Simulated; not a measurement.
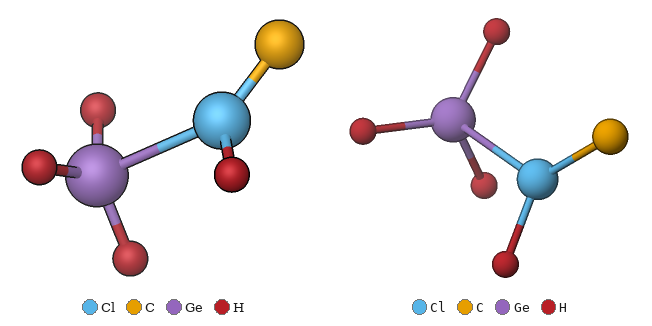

Two views of one molecule.

The species has charge +1 and is a spin singlet. Computed geometry: PBE0-D4/def2-TZVP optimisation. No frequency run is at hand to confirm it as a minimum.

Q: What is the molecular formula?

A: CH₄ClGe⁺, 7 atoms: 1 carbon, 4 hydrogen, 1 chlorine and 1 germanium.

Q: What is the point group of this geometry?

A: Cs.

Q: How many atoms are distinct by symmetry?

A: 6: 1 Cl, 1 C, 1 Ge, 1 H, 2 H, 1 H.

The PBE0-D4/def2-TZVP run behind this (7 atoms in its input) took 25 s of wall time on 2 threads of Arm Neoverse V1. The host was shared, and the program was a development build.
